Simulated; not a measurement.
**CH$_{2}$AgB (SMILES C=[B][Ag]): density, localisation and related maps**

```xyz
5

C    -0.2464   -0.9279   -0.3310
Ag    1.1571    0.1945    2.6202
B     0.3210   -0.4741    0.8622
H    -1.2871   -0.7145   -0.6000
H     0.3204   -1.5201   -1.0582
```

Geometry: PBE0-D3(BJ)/def2-SVP; core potentials replace the inner electrons of Ag.

Computed with isolated molecule in a Gaussian basis; Kohn-Sham density functional theory, functional PBE0.

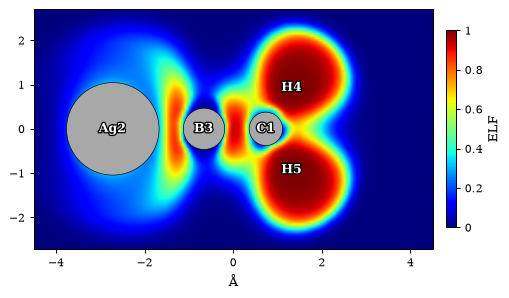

Figure 1. Electron localisation function on the molecular plane. Grey discs cover the atomic cores.

Q: What does the map show?

A: The plane passes through C, Ag, B and H nuclei. C–B (1.40 Å): the ELF peaks at about 0.95 between the atoms, as expected for a covalent bond. Ag–B (2.06 Å): the ELF peaks at about 0.85 in the valence shell of B, 0.7 Å from its nucleus, and is about 0.30 at the midpoint. C–H (1.10 Å): the ELF climbs to about 1 towards the hydrogen, as it does in any bond to H: a covalent bond by its length.

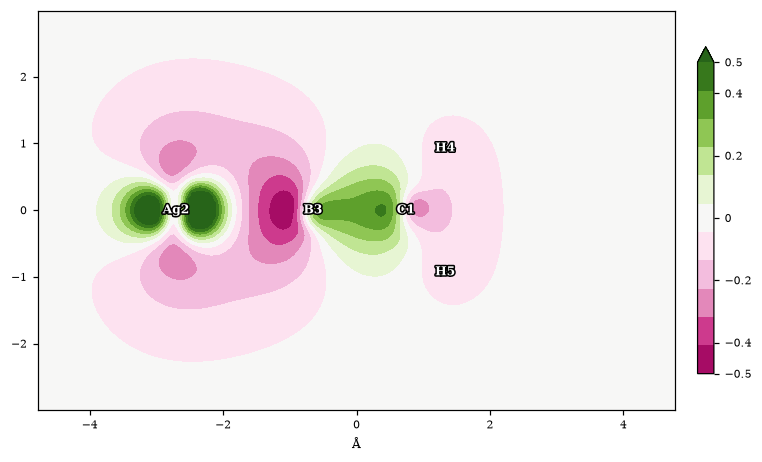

Figure 2. The HOMO−1 on the molecular plane (values in Å⁻³ᐟ²; the overall sign is arbitrary).

Q: Where does this orbital lie, and at what energy?

A: It lies mainly on Ag2 (about 60 %), B3 (about 30 %) and C1 (about 5 %). Its energy is −7.27 eV.

Timing: the run behind this (5 atoms in its input) took 2 s of wall time on one thread of Intel Xeon 6975P-C (Granite Rapids). Launch command: `dft run input.yaml --threads 1 --pin off --max-ram 2610MiB --events-out events.jsonl --progress --plain --runs-dir runs`. The host was shared with other jobs. The program was a development build.
